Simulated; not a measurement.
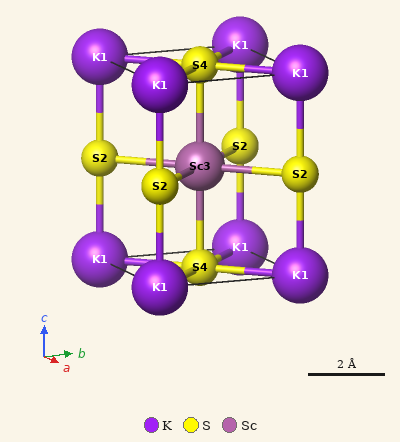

The input geometry (ball-and-stick view of the cell of the calculation, seen slightly off an axis; atoms are numbered from 1 in the order of the input). An atom can appear more than once, as a periodic image. Near neighbours in the periodic cell (some may lie outside the picture): K has 6 S at 2.73 to 2.85 Å; S has 2 K at 2.73 Å and 4 Sc at 2.85 Å; Sc has 6 S at 2.73 to 2.85 Å; S has 4 K at 2.85 Å and 2 Sc at 2.73 Å.

**Single-point calculation, with input and output: KScS₂**

The run: single-point calculation of KScS₂ (P4/mmm, 4 atoms in the cell). Method and program: DFT, r2SCAN, plane waves, PAW, no spin polarisation.

The structure was built on a prototype by a generator; it need not be a known phase. The geometry comes from this level: r2SCAN. It belongs to a series of runs on one base structure; here: basis.ecutwfc = 250. Figures and captions count atoms from 1; the log counts them from 0 in places.

The input
```yaml
crystal:
  lattice:
    - [4.0352596641, 0.0, 0.0]
    - [0.0, 4.0352596641, 0.0]
    - [0.0, 0.0, 5.4654928633]
  atoms:
    - { symbol: K, position: [0.0, 0.0, 0.0] }
    - { symbol: S, position: [0.0, 0.0, 0.5] }
    - { symbol: Sc, position: [0.5, 0.5, 0.5] }
    - { symbol: S, position: [0.5, 0.5, 0.0] }
kpoints:
  mp_grid: { grid: [4, 4, 4] }
hamiltonian:
  xc: r2scan
scf:
  occupations: { method: fermi_dirac, width: 0.02 }
  n_extra_bands: 5
output:
  forces: true
  stress: true
  eigenvalues: true
basis:
  ecutwfc: 250
```

Machine: 4 threads of Arm Neoverse V1, 112 GiB of memory available, shared host.

Launched with:
```bash
dft run input.yaml --threads 4 --pin off --max-ram 3686MiB --backend cpu --events-out ev --progress --plain --runs-dir out
```

The program's output
```
Warning: basis.ecutwfc = 250 eV is below the records' recommended 500 eV, and the density's cutoff is lower with it unless basis.ecutrho_ratio is high enough to keep the records' density cutoff: compare with a run at a higher cutoff
scf.n_extra_bands = 5 over 16 filled bands (N_el = 32.0): the run solves 21 bands
Engine: dft, aarch64-unknown-linux-gnu
Pseudopotentials: kind: paw
Pseudopotential: K, paw, valence charge 9, recommended cutoff 500 eV (meta_gga), K.paw
Pseudopotential: S, paw, valence charge 6, recommended cutoff 500 eV (meta_gga), S.paw
Pseudopotential: Sc, paw, valence charge 11, recommended cutoff 500 eV (meta_gga), Sc.paw
Functional definition: r2SCAN
  parameter k0 = 0.174
  parameter k1 = 0.065
  parameter a1 = 4.9479
  exchange = r2scan_x(k0 = k0, k1 = k1, a1 = a1)
  correlation = r2scan_c
Crystal: 4 atoms, lattice volume = 88.996 Å³
Basis set: ecut = 250 eV, 799 PW (Γ), exchange–correlation on 96×96×120 points (64 copies of the dense FFT grid, shifted against one another)
Bands: 21, of which v1, the nominal top of the filled ones, is band 16 counted from 1 (15 counted from 0)
Symmetry: 16 space group operations
Space group: P4/mmm (ITA 123), of the structure as read, at distance tolerance 4.5e-5 Å
k-points: 18 of 64
Non-local potential: K, projectors of the file, l = 0: 3, l = 1: 2, l = 2: 2
Non-local potential: S, projectors of the file, l = 0: 2, l = 1: 2, l = 2: 2
Non-local potential: Sc, projectors of the file, l = 0: 3, l = 1: 2, l = 2: 3, l = 3: 1
PAW form: soft (Blöchl's): semilocal exchange-correlation on the pseudo side does not see the compensation charge
PAW frozen core: K, regenerated for the run's functional (the file was generated under x = pbe(κ = 0.804, μ = 0.2195149727645171), c = pbe(β = 0.06672455060314922))
PAW frozen core: S, regenerated for the run's functional (the file was generated under x = pbe(κ = 0.804, μ = 0.2195149727645171), c = pbe(β = 0.06672455060314922))
PAW frozen core: Sc, regenerated for the run's functional (the file was generated under x = pbe(κ = 0.804, μ = 0.2195149727645171), c = pbe(β = 0.06672455060314922))
PAW one-centre angular grid: K, 302 points (default); XC on 160 Gauss nodes
PAW one-centre angular grid: S, 302 points (default); XC on 160 Gauss nodes
PAW one-centre angular grid: Sc, 590 points (default); XC on 160 Gauss nodes
Initial density: superposition of atomic densities (neutral atoms: chi_scale 0, normalization atom), corrected by the library's trained network
Initial wavefunctions: pseudopotential atomic-orbital guess
Functional: x = r2scan, c = r2scan; τ floored in thin density (d = 2e-4 eV/Å³)
SCF iter   1: F=—  HF=-5500.058748 eV  |F-HF|=—  |Δ(HF+E_count)|=         —  Δρ=1.55e-2  dr2=2.85e-1  dr2_τ=3.22e-2  ethr=1.77e-3  ⟨swp⟩=6.5  Hψ=1740  notcnv=0
preconditioner: auto → Resta (q_TF=auto, 2.301 Å⁻¹)  ε∞=5.0  [insulator: Δε(μ)=0.691 eV  Ē_g=9.193 eV  σ=0.020 eV  W_gap=1.00  n_scr=20 (ndim 8)  ℏωp=18.5 eV  f_vac=0.000  D(μ)=0.00/eV (n_scr^D=0)  ε∞_Penn≈5.0]
SCF iter   2: F=—  HF=-5500.054126 eV  |F-HF|=—  |Δ(HF+E_count)|=   4.62e-3  Δρ=5.06e-3  dr2=1.23e-2  dr2_τ=5.32e-3  ethr=8.89e-4  ⟨swp⟩=2.8  Hψ=842  notcnv=0  defer=14
SCF iter   3: F=—  HF=-5500.057807 eV  |F-HF|=—  |Δ(HF+E_count)|=   3.68e-3  Δρ=2.64e-3  dr2=3.73e-3  dr2_τ=4.72e-4  ethr=3.86e-5  ⟨swp⟩=2.8  Hψ=674  notcnv=0  defer=14
SCF iter   4: F=—  HF=-5500.059015 eV  |F-HF|=—  |Δ(HF+E_count)|=   1.21e-3  Δρ=3.27e-4  dr2=1.60e-4  dr2_τ=1.03e-5  ethr=1.17e-5  ⟨swp⟩=2.2  Hψ=588  notcnv=0  defer=14
SCF iter   5: F=—  HF=-5500.059027 eV  |F-HF|=—  |Δ(HF+E_count)|=   1.17e-5  Δρ=9.50e-5  dr2=1.45e-5  dr2_τ=1.18e-6  ethr=5.00e-7  ⟨swp⟩=2.0  Hψ=501  notcnv=0  defer=14
SCF iter   6: F=—  HF=-5500.059028 eV  |F-HF|=—  |Δ(HF+E_count)|=   7.54e-7  Δρ=2.69e-5  dr2=9.30e-7  dr2_τ=7.23e-8  ethr=4.54e-8  ⟨swp⟩=2.0  Hψ=464  notcnv=0  defer=14
SCF iter   7: F=-5500.059028 eV  HF=-5500.059028 eV  |F-HF|=3.66e-8  |Δ(HF+E_count)|=   1.33e-7  Δρ=6.56e-6  dr2=5.99e-8  dr2_τ=8.89e-9  ethr=3.13e-10  ⟨swp⟩=7.3  Hψ=1594  notcnv=0
SCF 1 converged in 7 iterations: F = -5500.059028 eV  dr2 = 5.99e-8
  greatest PAW one-centre occupation: 1.008 electrons in one spin orbital (limit 2), on the Sc atom at site 2 (counted from 0), in its partial waves of l = 1
```

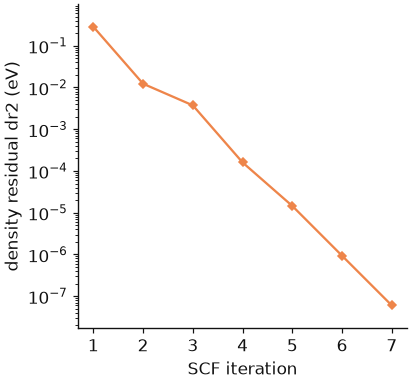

Convergence of the self-consistent field: density residual dr2 against the SCF iteration. The residual falls at every step.

```
SCF converged after 7 iterations
Free energy (F): -5500.059028 eV
Harris-Foulkes:  -5500.059028 eV  (|F-HF|=3.66e-8)
Internal energy: -5500.059004 eV  (E = F + TS)
E sigma→0 (E₀):  -5500.059016 eV
Entropy (-TS):   -0.000024 eV (-0.006 meV/atom)
Fermi energy:    6.525131 eV
--- Per-component energies (eV) ---
  E_band       = -286.756356
  E_kinetic    = 730.347715
  E_local      = -1584.213041  (includes V_loc(G=0)·N_el)
  E_nonlocal   = 147.037907
  E_hartree    = 533.195183
  E_xc         = -420.187997
  E_vxc        = -519.796784  (∫ρ·V_xc dr)
  E_paw        = -2969.789038  (= ΣΔE_a)
  E_vpaw       = -155.467797  (= ΣTr[D̂ρ^β])
  E_aug_tail   = -0.000029  (compensation charges beyond the density's cutoff)
  E_vtau       = 28.947352  (kinetic-family band-sum trace: ∫τ·v_τ [+ j·A + Jᵃ·Aᵃ] dr)
  E_ewald      = -1935.795493
  E_core_change = -0.654210  (= ΣΔE_core)
  E_smearing   = -0.000024  (= −TS)
  E_closure    = 0.000000  (closes the sum)
  Σ components = -5500.059028   (vs F -5500.059028, Δ=0.00e0)
--- Forces (eV/Å), atoms counted from 1 ---
  atom   1  K     -0.00000000    -0.00000000     0.00000000
  atom   2  S     -0.00000000     0.00000000     0.00000000
  atom   3  Sc     0.00000000     0.00000000     0.00000000
  atom   4  S      0.00000000     0.00000000     0.00000000
  max |Σ_I F_I| component: 5.68e-29 eV/Å
--- Stress (GPa, compression-positive) ---
       -0.095733       0.000000       0.000000
        0.000000      -0.095733       0.000000
        0.000000       0.000000      -0.060774
  P = ⅓ Tr σ = -0.0841 GPa (-0.841 kbar)
--- Band table (eV; the first three rows and the last of 18) ---
  k-point 0: bands = ["-46.6226", "-24.1670", "-24.1670", "-23.9908", "-22.5960", "-6.4393", "-5.7439", "-5.4028", "-5.4028", "-5.1122", "3.8108", "4.3617", "4.3617", "5.9665", "6.3910", "6.3910", "6.6566", "7.6035", "7.9298", "7.9298", "8.2543"]
  k-point 1: bands = ["-46.6226", "-24.1714", "-24.1714", "-23.9995", "-22.5952", "-6.9154", "-5.4029", "-5.4029", "-5.2385", "-4.9160", "3.5035", "4.3433", "4.3433", "4.9383", "6.0998", "6.0998", "6.6774", "7.6055", "8.3992", "8.3992", "8.5367"]
  k-point 2: bands = ["-46.6226", "-24.1692", "-24.1692", "-24.0027", "-22.5935", "-7.1810", "-5.3999", "-5.3999", "-5.0747", "-4.5581", "3.3331", "4.0643", "4.3255", "4.3255", "5.8908", "5.8908", "6.7199", "7.6048", "8.6388", "8.7913", "8.7913"]
  k-point 17: bands = ["-46.6206", "-24.1886", "-24.1886", "-23.9932", "-22.5636", "-6.8860", "-5.6399", "-5.6399", "-4.8679", "-4.4140", "2.9093", "2.9093", "3.5407", "4.4966", "5.1045", "5.1045", "8.5009", "8.5009", "8.5010", "8.5757", "8.7735"]
```

Results in brief

```tsv
quantity	value
outcome	converged
space group (tolerance 0.01 Å)	P4/mmm (123)
electrons treated	32
free energy	−5500.0590 eV
Fermi energy	6.525 eV
band gap	0.27 eV
pressure	−0.08 GPa
largest force (length of the vector)	under 0.001 eV/Å
wall time	1.1 s (CPU time 3.4 s)
peak memory	0.36 GiB
```

Settings chosen away from the usual ones: basis.ecutwfc = 250. The program warns: the cutoff is below the recommended one.
